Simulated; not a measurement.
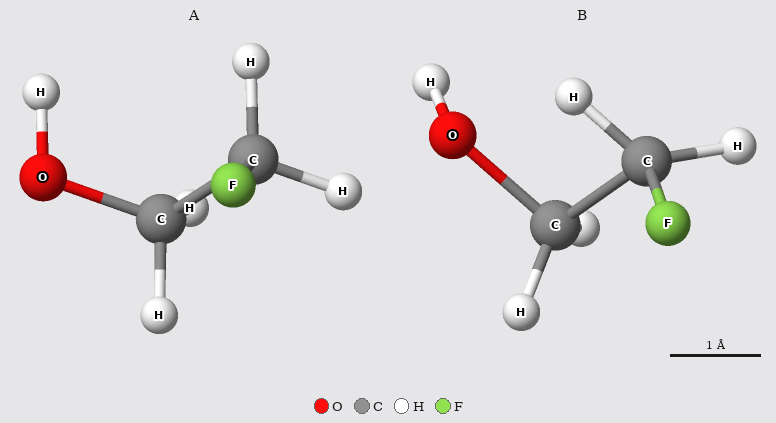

Two geometries of C$_{2}$H$_{5}$FO (started from a transition state, displaced along its imaginary mode), drawn at one scale. One is the start of a relaxation, the other its converged end. Style: ball-and-stick. Shown at a tilt.

All numbers below come from RKS PBE0-D4/def2-TZVP. (force threshold 0.005 eV/Å; at most 200 steps)

**Which of the two is the end point?**

Structure A is the relaxed one. The atom that moves furthest after the best rigid fit is an H atom (0.84 Å). By element the largest moves are H 0.84 Å, F 0.67 Å, O 0.53 Å, C 0.12 Å. Some distances before and after: C–O 1.531 → 1.405 Å, C–F 1.411 → 1.378 Å, C–H 1.124 → 1.096 Å, C–C 1.531 → 1.506 Å. Bond angles that change, for instance: C–C–H 78.7° → 111.1°, O–C–C 96.7° → 114.1°, H–C–H 124.8° → 108.6°. Among other motions, groups turn about C–O by about 50°, C–C by about 45°. Over 18 accepted moves (23 points after the start) the energy falls by 38.8 kcal/mol. Largest force component: 3.5 eV/Å at the start, 0.001 eV/Å at the end. The line search rejected the trial steps at points 11, 14, 17, 19, 22 of the run, counted from 0.

Cost: the PBE0-D4/def2-TZVP run behind this (9 atoms in its input) needed 41 s of wall time on 4 threads (processor not recorded). The program was a development build.
